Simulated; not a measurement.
# LiBe2S3: from a guess to a relaxed structure

Aim: relax a trial structure of LiBe2S3 and see where it ends.

Computed with an electronic-structure code (DFT PBE, scalar-relativistic, plane waves, PAW, unless a step's input says otherwise).

## 1. The structure to begin with

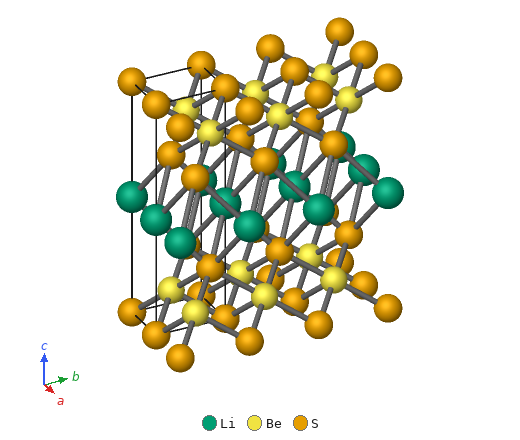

The starting structure, seen slightly off an axis (lithium teal, beryllium yellow, sulfur amber). 2×3×1 cells are drawn. Atoms on the faces are drawn again on the opposite ones.

Coordinates:

```cif
data_structure
_symmetry_space_group_name_H-M 'P-3m1'
_symmetry_Int_Tables_number 164
_cell_length_a 3.3399
_cell_length_b 3.3399
_cell_length_c 8.1866
_cell_angle_alpha 90.000
_cell_angle_beta 90.000
_cell_angle_gamma 120.000
_cell_volume 79.09
loop_
_atom_site_label
_atom_site_type_symbol
_atom_site_symmetry_multiplicity
_atom_site_Wyckoff_symbol
_atom_site_fract_x
_atom_site_fract_y
_atom_site_fract_z
_atom_site_occupancy
Li1 Li 1 b 0.00000 0.00000 0.50000 1
Be1 Be 2 d 0.66667 0.33333 0.13803 1
S1 S 1 a 0.00000 0.00000 0.00000 1
S2 S 2 d 0.33333 0.66667 0.27606 1
```

The cell is invented: close-packed anion layers stacked ABC|A, with sites between them filled layer by layer (P-3m1, No. 164). Its size is a rough estimate.

## 2. Probe: one point on a coarse mesh

input.yaml reads:

```yaml
crystal:
  lattice:
    - [3.33994102, 0.0, 0.0]
    - [-1.66997051, 2.89247377, 0.0]
    - [0.0, 0.0, 8.18658124]
  atoms:
    - { symbol: Li, position: [0.0, 0.0, 0.5] }
    - { symbol: Be, position: [0.66666667, 0.33333333, 0.13802898] }
    - { symbol: Be, position: [0.33333333, 0.66666667, 0.86197102] }
    - { symbol: S, position: [0.0, 0.0, 0.0] }
    - { symbol: S, position: [0.33333333, 0.66666667, 0.27605796] }
    - { symbol: S, position: [0.66666667, 0.33333333, 0.72394204] }
basis:
  ecutwfc: 420
kpoints:
  mp_grid: { grid: [6, 6, 2] }
hamiltonian:
  xc: pbe
scf:
  occupations: { method: gaussian, width: 0.1 }
  lower_state_search: "off"
output:
  forces: true
  stress: true
  eigenvalues: true
```

On the command line:

```
> dft run input.yaml --threads 1 --pin off --max-ram 2048MiB --backend cpu --events-out ev --progress --plain --runs-dir out
```

Standard output (excerpt; [...] marks lines left out):

```text
[...]
SCF converged after 8 iterations
Free energy (F): -3099.352362 eV
[...]
E sigma→0 (E₀):  -3099.338930 eV
Entropy (-TS):   -0.026864 eV (-4.477 meV/atom)
Fermi energy:    6.725411 eV
[...]
--- Forces (eV/Å), atoms counted from 1 ---
  atom   1  Li     0.00000000     0.00000000     0.00000000
  atom   2  Be    -0.00000000     0.00000000     1.66962210
  atom   3  Be    -0.00000000    -0.00000000    -1.66962210
  atom   4  S      0.00000000    -0.00000000     0.00000000
  atom   5  S      0.00000000    -0.00000000     1.34464027
  atom   6  S      0.00000000     0.00000000    -1.34464027
[...]
--- Stress (GPa, compression-positive) ---
        2.068761       0.000000       0.000000
        0.000000       2.068761       0.000000
        0.000000       0.000000      15.292680
  P = ⅓ Tr σ = 6.4767 GPa (64.767 kbar)
--- Band table (eV; the first three rows and the last of 14) ---
  k-point 0: bands = ["-38.5885", "-8.8312", "-6.6034", "-5.4867", "1.4145", "3.4968", "4.9536", "4.9536", "6.4322", "6.4322", "6.7278", "6.7278", "7.1920", "9.9933", "10.7132", "10.7132", "12.5928", "12.6106", "13.8843"]
[...]
```

It took 1.6 s on 1 thread of Arm Neoverse V1, shared host; peak memory 0.32 GiB.

Read-out: pressure 6.5 GPa, largest force 1.67 eV/Å, gap on this mesh none (metal). A guess like this is first relaxed loosely on the coarse mesh.

## 3. Rough relaxation on the coarse mesh

input.yaml: that of step 2 with these lines changed.

```diff
@@ -25 +25,6 @@
   eigenvalues: true
+relax:
+  adjacent_minimum: "off"
+  f_tol: 0.04
+  max_steps: 70
+  cell: { stress_tol: 0.4 }
```

On the command line:

```
> dft run input.yaml --threads 1 --pin off --max-ram 2048MiB --backend cpu --events-out ev --progress --plain --runs-dir out
```

Standard output:

```text
Warning: RAYON_NUM_THREADS=1 ignored (pool sized by the plan → 1); use --threads N
Engine: dft, aarch64-unknown-linux-gnu
Pseudopotentials: kind: paw
Pseudopotential: Li, paw, valence charge 3, recommended cutoff 420 eV (normal), Li.paw
Pseudopotential: Be, paw, valence charge 2, recommended cutoff 420 eV (normal), Be.paw
Pseudopotential: S, paw, valence charge 6, recommended cutoff 420 eV (normal), S.paw
Functional definition: PBE
  parameter kappa = 0.804
  parameter beta = 0.06672455060314922
  exchange = pbe_x(kappa = kappa, mu = beta*pi^2/3)
  correlation = pbe_c(beta = beta)
Crystal: 6 atoms, lattice volume = 79.088 Å³
Basis set: ecut = 420 eV, 1563 PW (Γ), exchange–correlation on 48×48×120 points (8 copies of the dense FFT grid, shifted against one another)
Bands: 19, of which v1, the nominal top of the filled ones, is band 13 counted from 1 (12 counted from 0)
Symmetry: 12 space group operations
Space group: P-3m1 (ITA 164), of the structure as read, at distance tolerance 4.3e-5 Å
k-points: 14 of 72
Non-local potential: Li, projectors of the file, l = 0: 3, l = 1: 2, l = 2: 1
Non-local potential: Be, projectors of the file, l = 0: 2, l = 1: 2, l = 2: 1
Non-local potential: S, projectors of the file, l = 0: 2, l = 1: 2, l = 2: 2
PAW form: soft (Blöchl's): semilocal exchange-correlation on the pseudo side does not see the compensation charge
PAW one-centre angular grid: Li, 110 points (default); XC on 64 Gauss nodes
PAW one-centre angular grid: Be, 110 points (default); XC on 64 Gauss nodes
PAW one-centre angular grid: S, 110 points (default); XC on 64 Gauss nodes
Initial density: superposition of atomic densities (neutral atoms: chi_scale 0, normalization atom), corrected by the library's trained network
Initial wavefunctions: pseudopotential atomic-orbital guess
Functional: x = pbe(κ = 0.804, μ = 0.2195149727645171), c = pbe(β = 0.06672455060314922)
SCF iter   1: F=—  HF=-3099.361168 eV  |F-HF|=—  |Δ(HF+E_count)|=         —  Δρ=5.73e-3  dr2=3.39e-2  ethr=1.77e-3  ⟨swp⟩=7.3  Hψ=1523  notcnv=0
preconditioner: auto → Kerker (q_TF=auto, 2.252 Å⁻¹)  [metal: Δε(μ)=0.022 eV  Ē_g=10.722 eV  σ=0.100 eV  W_gap=0.12  n_scr=10 (ndim 8)  ℏωp=20.0 eV  f_vac=0.000  D(μ)=4.83/eV (n_scr^D=50)]
SCF iter   2: F=—  HF=-3099.354921 eV  |F-HF|=—  |Δ(HF+E_count)|=   6.25e-3  Δρ=2.91e-3  dr2=9.14e-3  ethr=1.36e-4  ⟨swp⟩=1.0  Hψ=378  notcnv=0
SCF iter   3: F=—  HF=-3099.352724 eV  |F-HF|=—  |Δ(HF+E_count)|=   2.20e-3  Δρ=5.26e-4  dr2=1.64e-3  ethr=3.66e-5  ⟨swp⟩=2.8  Hψ=394  notcnv=0
SCF iter   4: F=—  HF=-3099.352555 eV  |F-HF|=—  |Δ(HF+E_count)|=   1.68e-4  Δρ=3.41e-4  dr2=7.62e-4  ethr=6.58e-6  ⟨swp⟩=1.0  Hψ=244  notcnv=0
SCF iter   5: F=—  HF=-3099.352421 eV  |F-HF|=—  |Δ(HF+E_count)|=   1.35e-4  Δρ=8.65e-5  dr2=3.66e-5  ethr=3.05e-6  ⟨swp⟩=2.4  Hψ=316  notcnv=0
SCF iter   6: F=—  HF=-3099.352363 eV  |F-HF|=—  |Δ(HF+E_count)|=   5.80e-5  Δρ=2.59e-5  dr2=3.22e-6  ethr=1.46e-7  ⟨swp⟩=2.1  Hψ=299  notcnv=0
SCF iter   7: F=—  HF=-3099.352362 eV  |F-HF|=—  |Δ(HF+E_count)|=   5.11e-7  Δρ=6.91e-6  dr2=1.15e-7  ethr=1.29e-8  ⟨swp⟩=2.1  Hψ=306  notcnv=0
SCF iter   8: F=-3099.352362 eV  HF=-3099.352362 eV  |F-HF|=1.17e-9  |Δ(HF+E_count)|=   1.56e-8  Δρ=1.40e-6  dr2=3.28e-9  ethr=4.00e-10  ⟨swp⟩=8.3  Hψ=1111  notcnv=0
SCF 1 converged in 8 iterations: F = -3099.352362 eV  dr2 = 3.28e-9
relax step   1: F+E_penalty+E_count = -3099.35236217 eV  Δ(F+E_penalty+E_count) = +0.000e0 eV  max|allowed force component| = 1.670e0 eV/Å  Δτ_max = 0.0000 Å  P = +6.477 GPa  Ω = 79.088 Å³  (8 SCF iters, dr2 threshold 1.00e-7 eV, accepted)
Crystal: 6 atoms, lattice volume = 79.544 Å³
Basis set: ecut = 420 eV, 1565 PW (Γ), exchange–correlation on 48×48×120 points (8 copies of the dense FFT grid, shifted against one another)
Initial density: handed on by an earlier stage of this run
Initial wavefunctions: those handed on with the density
iter 1 solved again at ethr=3.99e-4 eV; its pass at ethr=3.10e-3 eV (dr2=9.97e-2 eV) is discarded
SCF iter   1: F=—  HF=-3100.195889 eV  |F-HF|=—  |Δ(HF+E_count)|=         —  Δρ=9.89e-3  dr2=9.92e-2  ethr=3.99e-4  ⟨swp⟩=1.0  Hψ=1800  notcnv=0
preconditioner: auto → none  [insulator: Δε(μ)=0.200 eV  Ē_g=10.713 eV  σ=0.100 eV  W_gap=0.78  n_scr=12 (ndim 8)  ℏωp=20.0 eV  f_vac=0.000  D(μ)=2.46/eV (n_scr^D=24)  ε∞_Penn≈4.5]
SCF iter   2: F=—  HF=-3100.184949 eV  |F-HF|=—  |Δ(HF+E_count)|=   1.09e-2  Δρ=4.59e-3  dr2=2.57e-2  ethr=3.97e-4  ⟨swp⟩=2.4  Hψ=451  notcnv=0
SCF iter   3: F=—  HF=-3100.185332 eV  |F-HF|=—  |Δ(HF+E_count)|=   3.82e-4  Δρ=2.05e-3  dr2=8.67e-3  ethr=1.03e-4  ⟨swp⟩=2.1  Hψ=332  notcnv=0
SCF iter   4: F=—  HF=-3100.184011 eV  |F-HF|=—  |Δ(HF+E_count)|=   1.32e-3  Δρ=4.77e-4  dr2=1.38e-4  ethr=3.47e-5  ⟨swp⟩=2.1  Hψ=335  notcnv=0
SCF iter   5: F=—  HF=-3100.184178 eV  |F-HF|=—  |Δ(HF+E_count)|=   1.67e-4  Δρ=6.23e-5  dr2=2.96e-6  ethr=5.53e-7  ⟨swp⟩=2.6  Hψ=426  notcnv=0
SCF iter   6: F=-3100.184179 eV  HF=-3100.184179 eV  |F-HF|=3.29e-9  |Δ(HF+E_count)|=   6.87e-7  Δρ=9.28e-6  dr2=6.17e-8  ethr=2.40e-9  ⟨swp⟩=6.4  Hψ=1273  notcnv=0
SCF 2 converged in 6 iterations: F = -3100.184179 eV  dr2 = 6.17e-8
relax step   2: F+E_penalty+E_count = -3100.18417877 eV  Δ(F+E_penalty+E_count) = -8.318e-1 eV  max|allowed force component| = 6.054e-1 eV/Å  Δτ_max = 0.1961 Å  P = +1.001 GPa  Ω = 79.544 Å³  energy of the carried Pulay correction = -3.352e-5 eV  (6 SCF iters, dr2 threshold 6.00e-7 eV, accepted)
Crystal: 6 atoms, lattice volume = 80.295 Å³
Basis set: ecut = 420 eV, 1613 PW (Γ), exchange–correlation on 48×48×120 points (8 copies of the dense FFT grid, shifted against one another)
iter 1 solved again at ethr=6.07e-4 eV; its pass at ethr=3.10e-3 eV (dr2=1.52e-1 eV) is discarded
SCF iter   1: F=—  HF=-3100.305592 eV  |F-HF|=—  |Δ(HF+E_count)|=         —  Δρ=7.54e-3  dr2=1.42e-1  ethr=6.07e-4  ⟨swp⟩=1.0  Hψ=1676  notcnv=0
preconditioner: auto → Kerker (q_TF=auto, 2.246 Å⁻¹)  [metal: Δε(μ)=0.088 eV  Ē_g=10.683 eV  σ=0.100 eV  W_gap=0.47  n_scr=12 (ndim 8)  ℏωp=19.9 eV  f_vac=0.000  D(μ)=2.17/eV (n_scr^D=6)]
SCF iter   2: F=—  HF=-3100.294313 eV  |F-HF|=—  |Δ(HF+E_count)|=   1.13e-2  Δρ=4.13e-3  dr2=5.26e-2  ethr=5.69e-4  ⟨swp⟩=1.0  Hψ=266  notcnv=0
preconditioner: auto → none  [insulator: Δε(μ)=0.131 eV  Ē_g=10.680 eV  σ=0.100 eV  W_gap=0.64  n_scr=12 (ndim 8)  ℏωp=19.9 eV  f_vac=0.000  D(μ)=1.90/eV (n_scr^D=4)  ε∞_Penn≈4.5]
SCF iter   3: F=—  HF=-3100.288141 eV  |F-HF|=—  |Δ(HF+E_count)|=   6.17e-3  Δρ=7.87e-4  dr2=2.48e-3  ethr=2.10e-4  ⟨swp⟩=1.0  Hψ=266  notcnv=0
SCF iter   4: F=—  HF=-3100.287714 eV  |F-HF|=—  |Δ(HF+E_count)|=   4.27e-4  Δρ=3.92e-4  dr2=8.50e-4  ethr=9.91e-6  ⟨swp⟩=2.0  Hψ=367  notcnv=0
SCF iter   5: F=—  HF=-3100.287615 eV  |F-HF|=—  |Δ(HF+E_count)|=   9.92e-5  Δρ=1.68e-4  dr2=1.68e-4  ethr=3.40e-6  ⟨swp⟩=1.0  Hψ=266  notcnv=0
SCF iter   6: F=—  HF=-3100.287686 eV  |F-HF|=—  |Δ(HF+E_count)|=   7.11e-5  Δρ=4.16e-5  dr2=7.93e-6  ethr=6.73e-7  ⟨swp⟩=1.2  Hψ=275  notcnv=0
SCF iter   7: F=-3100.287685 eV  HF=-3100.287685 eV  |F-HF|=2.79e-8  |Δ(HF+E_count)|=   9.06e-7  Δρ=4.76e-6  dr2=4.28e-8  ethr=2.40e-9  ⟨swp⟩=4.1  Hψ=1197  notcnv=0
SCF 3 converged in 7 iterations: F = -3100.287685 eV  dr2 = 4.28e-8
relax step   3: F+E_penalty+E_count = -3100.28768486 eV  Δ(F+E_penalty+E_count) = -1.035e-1 eV  max|allowed force component| = 3.637e-1 eV/Å  Δτ_max = 0.0826 Å  P = +0.369 GPa  Ω = 80.295 Å³  energy of the carried Pulay correction = -8.824e-5 eV  (7 SCF iters, dr2 threshold 6.00e-7 eV, accepted)
[... 12 lines left out ...]
relax step   4: F+E_penalty+E_count = -3100.33537631 eV  Δ(F+E_penalty+E_count) = -4.769e-2 eV  max|allowed force component| = 1.212e-1 eV/Å  Δτ_max = 0.1267 Å  P = -0.333 GPa  Ω = 82.069 Å³  energy of the carried Pulay correction = -2.156e-4 eV  (7 SCF iters, dr2 threshold 6.00e-7 eV, accepted)
[... 11 lines left out ...]
relax step   5: F+E_penalty+E_count = -3100.34362462 eV  Δ(F+E_penalty+E_count) = -8.248e-3 eV  max|allowed force component| = 5.591e-2 eV/Å  Δτ_max = 0.0082 Å  P = -0.330 GPa  Ω = 82.205 Å³  energy of the carried Pulay correction = -2.252e-4 eV  (6 SCF iters, dr2 threshold 6.00e-7 eV, accepted)
[... 10 lines left out ...]
relax step   6: F+E_penalty+E_count = -3100.34656868 eV  Δ(F+E_penalty+E_count) = -2.944e-3 eV  max|allowed force component| = 7.146e-2 eV/Å  Δτ_max = 0.0296 Å  P = +0.479 GPa  Ω = 81.940 Å³  energy of the carried Pulay correction = -2.064e-4 eV  (6 SCF iters, dr2 threshold 6.00e-7 eV, accepted)
[... 12 lines left out ...]
relax step   7: F+E_penalty+E_count = -3100.34691907 eV  Δ(F+E_penalty+E_count) = -3.504e-4 eV  max|allowed force component| = 3.156e-2 eV/Å  Δτ_max = 0.0583 Å  P = -0.025 GPa  Ω = 83.099 Å³  energy of the carried Pulay correction = -2.883e-4 eV  (6 SCF iters, dr2 threshold 6.00e-7 eV, accepted)
Initial wavefunctions: pseudopotential atomic-orbital guess (no wavefunctions were taken with the density)
iter 1 solved again at ethr=2.61e-6 eV; its pass at ethr=3.10e-3 eV (dr2=6.51e-4 eV) is discarded
SCF iter   1: F=—  HF=-3100.347474 eV  |F-HF|=—  |Δ(HF+E_count)|=         —  Δρ=1.34e-4  dr2=8.07e-7  ethr=2.61e-6  ⟨swp⟩=2.4  Hψ=1975  notcnv=0
eigensolver tolerance schedule: the retry pair's looser diagonalisation over-reported the residual by 806.62 of it (diagonalisation noise at 2.11 of the residual, at the tolerance the schedule requests for it); recorded, not acted on — ethr = c·dr2/N_el stays at c = 1.0e-1
preconditioner: auto → none  [insulator: Δε(μ)=0.124 eV  Ē_g=10.602 eV  σ=0.100 eV  W_gap=0.58  n_scr=12 (ndim 8)  ℏωp=19.5 eV  f_vac=0.000  D(μ)=1.97/eV (n_scr^D=4)  ε∞_Penn≈4.4]
SCF iter   2: F=—  HF=-3100.347565 eV  |F-HF|=—  |Δ(HF+E_count)|=   9.12e-5  Δρ=6.75e-5  dr2=2.81e-7  ethr=3.23e-9  ⟨swp⟩=2.1  Hψ=439  notcnv=0
SCF iter   3: F=—  HF=-3100.347588 eV  |F-HF|=—  |Δ(HF+E_count)|=   2.34e-5  Δρ=2.78e-5  dr2=9.21e-8  ethr=1.13e-9  ⟨swp⟩=2.0  Hψ=403  notcnv=0
iter 4 did not close the SCF: its close was put off for the readings that it lacked (scf_convergence_deferred on its scf_iter line)
SCF iter   4: F=-3100.347593 eV  HF=-3100.347593 eV  |F-HF|=6.54e-9  |Δ(HF+E_count)|=   4.58e-6  Δρ=1.80e-6  dr2=2.43e-9  ethr=3.69e-10  ⟨swp⟩=2.0  Hψ=438  notcnv=0
iter 5 did not close the SCF: its close was put off for the readings that it lacked (scf_convergence_deferred on its scf_iter line)
SCF iter   5: F=-3100.347593 eV  HF=-3100.347593 eV  |F-HF|=2.78e-10  |Δ(HF+E_count)|=   7.40e-9  Δρ=4.77e-7  dr2=2.25e-10  ethr=9.73e-12  ⟨swp⟩=2.5  Hψ=448  notcnv=0
SCF iter   6: F=-3100.347593 eV  HF=-3100.347593 eV  |F-HF|=1.55e-11  |Δ(HF+E_count)|=  3.96e-10  Δρ=8.97e-8  dr2=4.95e-12  ethr=1.00e-12  ⟨swp⟩=1.1  Hψ=762  notcnv=0
SCF 8 converged in 6 iterations: F = -3100.347593 eV  dr2 = 4.95e-12
relax step   8: F+E_penalty+E_count = -3100.34759307 eV  Δ(F+E_penalty+E_count) = -6.740e-4 eV  max|allowed force component| = 3.140e-2 eV/Å  Δτ_max = 0.0000 Å  P = -0.015 GPa  Ω = 83.099 Å³  stress off target by 1.83e-1 GPa  SCF on the basis re-selected at this cell (its energy is not comparable with the rows above)  (6 SCF iters)
basis re-selected at this cell: Δ(F+E_penalty+E_count) = -6.740e-4 eV, ΔP = +0.009 GPa vs the last step (what re-selecting the basis moved, of the pressure what is left beyond the Pulay correction that the steps carried, after the strain that the cell walked since its last selection, with what the two solves' SCF thresholds leave and, on support functions, any second-order correction that the steps lacked; it is no measure of the basis error at this ecutwfc). This SCF's stress stands 1.83e-1 GPa from its target on what of the cell is left free (relax.cell.stress_tol is 4.00e-1 GPa) and its largest allowed force component is 3.14e-2 eV/Å (relax.f_tol is 4.00e-2 eV/Å): within both
SCF converged after 6 iterations
Free energy (F): -3100.347593 eV
Harris-Foulkes:  -3100.347593 eV  (|F-HF|=1.55e-11)
Internal energy: -3100.337731 eV  (E = F + TS)
E sigma→0 (E₀):  -3100.342662 eV
Entropy (-TS):   -0.009862 eV (-1.644 meV/atom)
Fermi energy:    5.891775 eV
--- Per-component energies (eV) ---
  E_band       = -62.357971
  E_kinetic    = 382.353233
  E_local      = -388.207111  (includes V_loc(G=0)·N_el)
  E_nonlocal   = 60.671583
  E_hartree    = 115.570297
  E_xc         = -341.729571
  E_vxc        = -318.114649  (∫ρ·V_xc dr)
  E_paw        = -1940.752314  (= ΣΔE_a)
  E_vpaw       = -30.201645  (= ΣTr[D̂ρ^β])
  E_aug_tail   = 0.000011  (compensation charges beyond the density's cutoff)
  E_ewald      = -988.243859
  E_smearing   = -0.009862  (= −TS)
  E_closure    = -0.000000  (closes the sum)
  Σ components = -3100.347593   (vs F -3100.347593, Δ=0.00e0)
--- Forces (eV/Å), atoms counted from 1 ---
  atom   1  Li     0.00000000     0.00000000     0.00000000
  atom   2  Be     0.00000000     0.00000000    -0.03139941
  atom   3  Be     0.00000000    -0.00000000     0.03139941
  atom   4  S      0.00000000     0.00000000     0.00000000
  atom   5  S     -0.00000000    -0.00000000     0.00804275
  atom   6  S      0.00000000     0.00000000    -0.00804275
  max |Σ_I F_I| component: 6.94e-18 eV/Å
--- Stress (GPa, compression-positive) ---
        0.068891      -0.000000       0.000000
       -0.000000       0.068891      -0.000000
        0.000000      -0.000000      -0.183139
  P = ⅓ Tr σ = -0.0151 GPa (-0.151 kbar)
--- Band table (eV; the first three rows and the last of 14) ---
  k-point 0: bands = ["-39.3371", "-8.1169", "-7.4431", "-6.5170", "0.7995", "2.0755", "5.7240", "5.7717", "5.7717", "5.8410", "5.8410", "6.4575", "6.4575", "10.6742", "11.8265", "11.8509", "11.8509", "12.0484", "12.3954"]
  k-point 1: bands = ["-39.3371", "-8.0489", "-7.5946", "-6.4073", "0.2858", "3.3772", "4.5673", "5.7897", "5.7897", "5.8237", "5.8237", "6.4565", "6.4565", "11.2541", "11.6528", "11.6528", "12.1994", "12.4048", "12.7199"]
  k-point 2: bands = ["-39.3357", "-7.7831", "-7.1333", "-6.2422", "1.1189", "2.2214", "3.7922", "4.1341", "4.9721", "5.1022", "5.3351", "5.7921", "6.4119", "10.7589", "11.3598", "11.9506", "12.4715", "13.0560", "13.5388"]
  k-point 13: bands = ["-39.3307", "-5.6475", "-5.6475", "-5.3970", "0.9005", "0.9005", "0.9331", "1.8154", "2.3223", "2.3223", "4.0460", "4.0460", "4.9174", "10.6233", "10.6233", "11.6061", "12.2190", "12.2190", "12.4543"]
--- Relaxed structure (7 steps of the walk, 7 accepted, 1 SCFs on fresh bases) ---
  F+E_penalty+E_count = -3100.34759307 eV   max|allowed force component| = 3.140e-2 eV/Å   (the final SCF, on the basis selected at the relaxed cell)
  cell:  # Å, volume = 83.0990 Å³
    - [3.2894376127189586, 0.0, 0.0]
    - [-1.6447188063594793, 2.8487365367786563, 9.344128677031973e-33]
    - [0.0, 2.644672851274659e-32, 8.86792116817211]
  atoms:
    - { symbol: Li, position: [1.446509916137094e-35, -1.2715728837692933e-35, 0.4999999999999999] }
    - { symbol: Be, position: [0.6666666666666666, 0.3333333333333333, 0.19513356694142425] }
    - { symbol: Be, position: [0.3333333333333333, 0.6666666666666666, 0.8048664330585755] }
    - { symbol: S, position: [-1.3877662980724418e-36, -2.5200262605609814e-35, 4.118046071574423e-84] }
    - { symbol: S, position: [0.3333333333333333, 0.6666666666666666, 0.3031299817633798] }
    - { symbol: S, position: [0.6666666666666666, 0.3333333333333333, 0.6968700182366202] }
```

Run time: 13 s. Hardware: 1 thread of Arm Neoverse V1, shared host; peak memory 0.34 GiB.

Relaxation path:

| step | energy from step 1 (eV/cell) | largest force component (eV/Å) | pressure (GPa) | volume (Å³) |
| --- | --- | --- | --- | --- |
| 1 | 0.0000 | 1.6696 | 6.48 | 79.09 |
| 2 | -0.8318 | 0.6054 | 1.00 | 79.54 |
| 3 | -0.9353 | 0.3637 | 0.37 | 80.29 |
| 4 | -0.9830 | 0.1212 | -0.33 | 82.07 |
| 5 | -0.9913 | 0.0559 | -0.33 | 82.20 |
| 6 | -0.9942 | 0.0715 | 0.48 | 81.94 |
| 7 | -0.9946 | 0.0316 | -0.02 | 83.10 |
| 8 | -0.9952 | 0.0314 | -0.02 | 83.10 |

Step 1 is the start. Step 8 repeats the geometry before it on a plane-wave basis chosen anew for that cell, so its energy need not be comparable with the rows above.

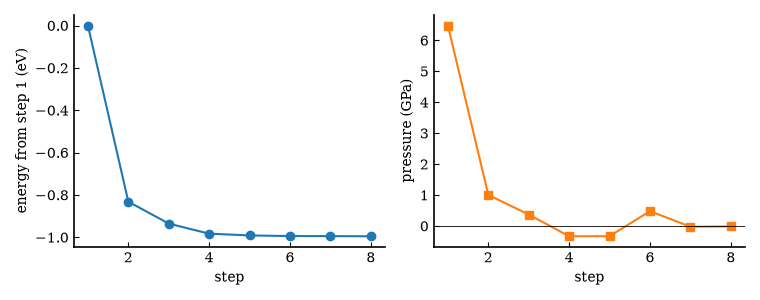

Energy and pressure along the relaxation.

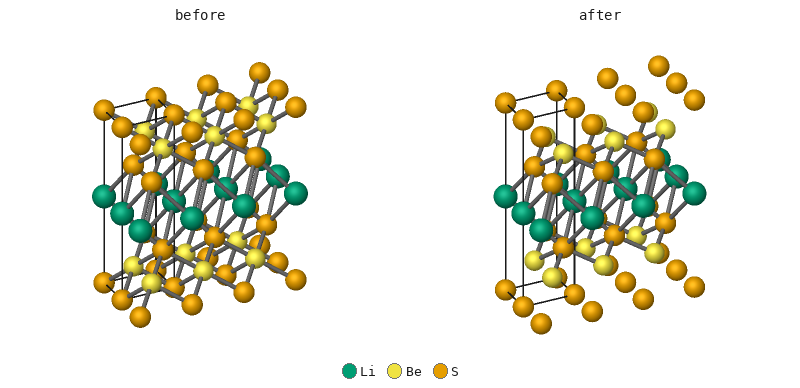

Before and after, at one scale.

|  | before | after | change |
| --- | --- | --- | --- |
| a (Å) | 3.340 | 3.289 | -1.5 % |
| b (Å) | 3.340 | 3.289 | -1.5 % |
| c (Å) | 8.187 | 8.868 | +8.3 % |
| volume (Å³/atom) | 13.18 | 13.85 | +5.1 % |
| shortest distance (Å) | 2.235 | 2.127 | -4.8 % |
| space group (0.01 Å) | P-3m1 | P-3m1 | same |

Forces and stress were held to the start's 12 operations: a distortion of lower symmetry was not tested.

[end of part 1 of 3]
